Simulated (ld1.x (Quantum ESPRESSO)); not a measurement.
**Run report: Ru, pseudopotential generation**

- system: ruthenium (Ru, Z = 44), core [Ar] 3d10, reference valence 4s2 4p6 4d7 5s1 5p0, valence charge 16.
- method: PAW potential, PBE, scalar-relativistic, made with ld1.x (Quantum ESPRESSO) 7.5

## The input
```
 &input
   title='Ru', zed=44., rel=1, dft='PBE', iswitch=3,
   config='[Kr] 4d7 5s1 5p0',
   nld=3, rlderiv=2.30, eminld=-8.0, emaxld=5.0, deld=0.04
 /
 &inputp
   pseudotype=3, lpaw=.true., tm=.true., lloc=-1, rcloc=1.95,
   nlcc=.true., new_core_ps=.true.,
   which_augfun='PSQ', rmatch_augfun=1.20,
   file_pseudopw='Ru.UPF', file_wfcaegen='ae.wfc', file_wfcncgen='nc.wfc', file_beta='beta', file_chi='chi', file_wfcusgen='us.wfc'
 /
6
4S  1  0   2.00   0.00  1.30  1.55  0.0
5S  2  0   1.00   0.00  1.30  1.55  0.0
4P  2  1   6.00   0.00  1.50  1.75  0.0
5P  3  1   0.00   0.00  1.50  1.75  0.0
4D  3  2   7.00   0.00  1.85  2.10  0.0
4D  3  2   0.00  -0.10  1.85  2.10  0.0
 &test
   configts(1)='4s2 4p6 4d7 5s1 5p0'
 /
```

Hardware: 1 CPU thread, shared host.

Launched with:
```bash
ld1.x < Ru.in > Ru.out
```

## The program's output
```
     Program LD1 v.7.5
     --------------------------- All-electron run ----------------------------

     Ru
     scalar relativistic calculation

     atomic number is 44.00
     dft =PBE   lsd =0 sic =0 latt =0  beta=0.20 tr2=1.0E-14
     Exchange-correlation= PBE
                           (   1   4   3   4   0   0   0)
     mesh =1233 r(mesh) = 101.06970 a.u. xmin = -7.00 dx = 0.01250
     1 Ry =  13.60569312 eV, c = 137.03599908

     n l     nl                  e(Ry)          e(Ha)          e(eV)
     1 0     1S 1( 2.00)     -1612.3846      -806.1923    -21937.6096
     2 0     2S 1( 2.00)      -231.8268      -115.9134     -3154.1644
     2 1     2P 1( 6.00)      -207.6229      -103.8115     -2824.8535
     3 0     3S 1( 2.00)       -40.8245       -20.4122      -555.4456
     3 1     3P 1( 6.00)       -32.8704       -16.4352      -447.2241
     4 0     4S 1( 2.00)        -5.6131        -2.8066       -76.3706
     4 1     4P 1( 6.00)        -3.4115        -1.7057       -46.4157
     3 2     3D 1(10.00)       -20.0737       -10.0369      -273.1169
     4 2     4D 1( 7.00)        -0.3823        -0.1912        -5.2021
     5 0     5S 1( 1.00)        -0.3116        -0.1558        -4.2393
     5 1     5P 1( 0.00)        -0.0671        -0.0335        -0.9124

     final scf error:  6.1E-15 reached in  31 iterations

     Etot =   -9061.510603 Ry,   -4530.755302 Ha, -123288.132501 eV

     Ekin =    9370.519994 Ry,    4685.259997 Ha,  127492.419439 eV
     Encl =  -21859.366718 Ry,  -10929.683359 Ha, -297411.835423 eV
     Eh   =    3694.086781 Ry,    1847.043390 Ha,   50260.611109 eV
     Exc  =    -266.750660 Ry,    -133.375330 Ha,   -3629.327625 eV

     normalization and overlap integrals

     s(1S/1S) =  1.000000  <r> =   0.0334  <r2> =    0.0015  r(max) =   0.0216
     s(2S/2S) =  1.000000  <r> =   0.1457  <r2> =    0.0250  r(max) =   0.1229
     s(2P/2P) =  1.000000  <r> =   0.1270  <r2> =    0.0197  r(max) =   0.0981
     s(3S/3S) =  1.000000  <r> =   0.4027  <r2> =    0.1856  r(max) =   0.3600
     s(3P/3P) =  1.000000  <r> =   0.4030  <r2> =    0.1888  r(max) =   0.3555
     s(4S/4S) =  1.000000  <r> =   1.0189  <r2> =    1.1771  r(max) =   0.9193
     s(4P/4P) =  1.000000  <r> =   1.1285  <r2> =    1.4617  r(max) =   0.9785
     s(3D/3D) =  1.000000  <r> =   0.3841  <r2> =    0.1767  r(max) =   0.3022
     s(4D/4D) =  1.000000  <r> =   1.7020  <r2> =    3.6414  r(max) =   1.2102
     s(5S/5S) =  1.000000  <r> =   3.3894  <r2> =   13.3290  r(max) =   2.7273
     s(5P/5P) =  1.000000  <r> =   5.3169  <r2> =   33.9885  r(max) =   3.9682

     ------------------------ End of All-electron run ------------------------

     --------------------- Generating PAW atomic setup --------------------

      Generating local potential from pseudized AE potential:
      Matching radius rcloc =   1.9500

      Local pseudo, rcloc= 1.946 Estimated cut-off energy=     6.66 Ry

      Computing core charge for nlcc:

       r > 0.66 : true rho core
      Core charge pseudized with two Bessel functions
      Integrated core pseudo-charge :  16.36
      Wfc-us  4S rcutus= 1.554  Estimated cut-off energy=    22.42 Ry
      Wfc-us  5S rcutus= 1.554  Estimated cut-off energy=    44.44 Ry
      Wfc-us  4P rcutus= 1.761  Estimated cut-off energy=    27.39 Ry
      Wfc-us  5P rcutus= 1.761  Estimated cut-off energy=    50.24 Ry
      Wfc-us  4D rcutus= 2.098  Estimated cut-off energy=    26.43 Ry
      Wfc-us  4D rcutus= 2.098  Estimated cut-off energy=    28.15 Ry

     Required augmentation: PSQ   radius:    1.200000

     Q pseudized with Bessel functions
     Expected ecutrho=     257.9127 due to l1=  2   l2=  2

 %%%%%%%%%%%%%%%%%%%%%%%%%%%%%%%%%%%%%%%%%%%%%%%%%%%%%%%%%%%%%%%%%%%%%%%%%%%%%%
     Error in routine new_paw_hamiltonian (1):
     negative rho
 %%%%%%%%%%%%%%%%%%%%%%%%%%%%%%%%%%%%%%%%%%%%%%%%%%%%%%%%%%%%%%%%%%%%%%%%%%%%%%

     stopping ...
```

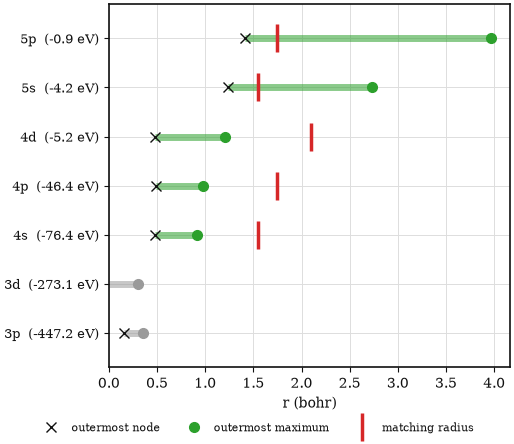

*Outer shells of the all-electron reference atom: each bar runs from the outermost node (or the nucleus) to the outermost maximum of u(r); the tick is the radius chosen for the pseudo-wave. Shells without a tick have no pseudo-wave of their own. Levels, nodes and maxima are from ld1.x, scalar-relativistic.*

- Radii against the shells: 4s: 1.55 bohr, outside the maximum; 4p: 1.75 bohr, outside the maximum; 4d: 2.10 bohr, outside the maximum; 5s: 1.55 bohr, between node and maximum; 5p: 1.75 bohr, between node and maximum.

## Outcome

| quantity | value |
| --- | --- |
| outcome | ended with an error |

## Diagnosis

The generator stopped with the message “new_paw_hamiltonian: negative rho”. In words: the spherical valence density built from the smooth waves and the augmentation charge turned negative at some radius.

The calculation behind this lasted 0.2 s of wall time on one thread (processor not recorded).
